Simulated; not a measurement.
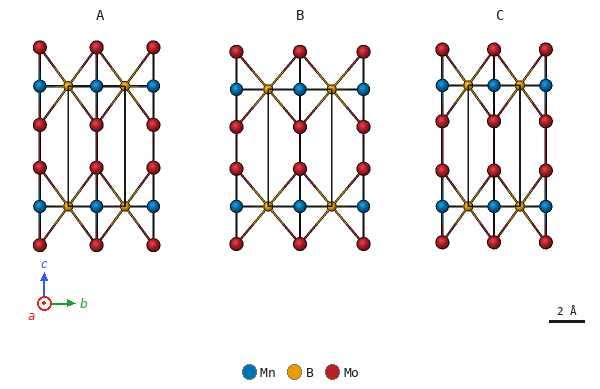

3 geometries from one relaxation of solid MnB2Mo2 (a generated structure, set up in P4/mmm) (coarse preliminary run), in shuffled order. A ball-and-stick model of the cell of the calculation, seen along the a axis.

The calculation used DFT PBE, scalar-relativistic, plane waves, PAW. Settings: plane-wave cutoff 420 eV; k-point mesh 6 × 6 × 4; occupations gaussian; smearing width 0.1 eV; collinear spin; cell and atoms relaxed; force threshold 0.04 eV/Å; at most 70 steps.

Question: Order the frames from highest to lowest energy.

Answer: C, A, B. They are steps 0, 2, 10, at +1677 meV per atom, +384 meV per atom relative to the last. The largest moves relative to the cell, 0.17 Å, are those of Mo atoms. B and Mn stay in place. Cell: a = b 2.985 → 3.667 Å (+22.8 %), c 6.984 → 6.756 Å (−3.3 %). Volume +46.0 %. Among the contacts that change: Mo–Mo 2.985 → 3.667 Å, B–B 2.111 → 2.593 Å, Mo–Mo 2.846 → 2.418 Å, B–Mn 1.493 → 1.834 Å. Bond angles that change, for instance: Mo–B–Mo 108.4° → 99.6°, Mo–B–Mo 71.6° → 80.4°, B–Mo–B 71.6° → 80.4°. The space group stays P4/mmm (No. 123). Over 8 accepted moves (10 points after the start) the energy falls by 1677 meV per atom. Largest force component: 5.7 eV/Å at the start, 0.00024 eV/Å at the end. The pressure goes from 86.11 to −0.18 GPa. The SCF was repeated twice at an unchanged geometry on a basis and grid sized afresh for the cell, which shifted the energy by 46.6 meV per atom at most. The program noted that the starting moments weren't kept. The run may lie on a higher electronic state than the lowest, so the end point isn't shown to be the ground-state structure.

Run time: the PBE cell relaxation behind this (5 atoms in its input) took 47 s on one thread of AMD EPYC 9R45 (Zen 5), with a peak memory of 0.52 GiB. The command was `dft run input.yaml --threads 1 --pin off --max-ram 2560MiB --backend cpu --events-out ev --progress --plain --runs-dir out`. The host was shared with other jobs. The program was a development build.
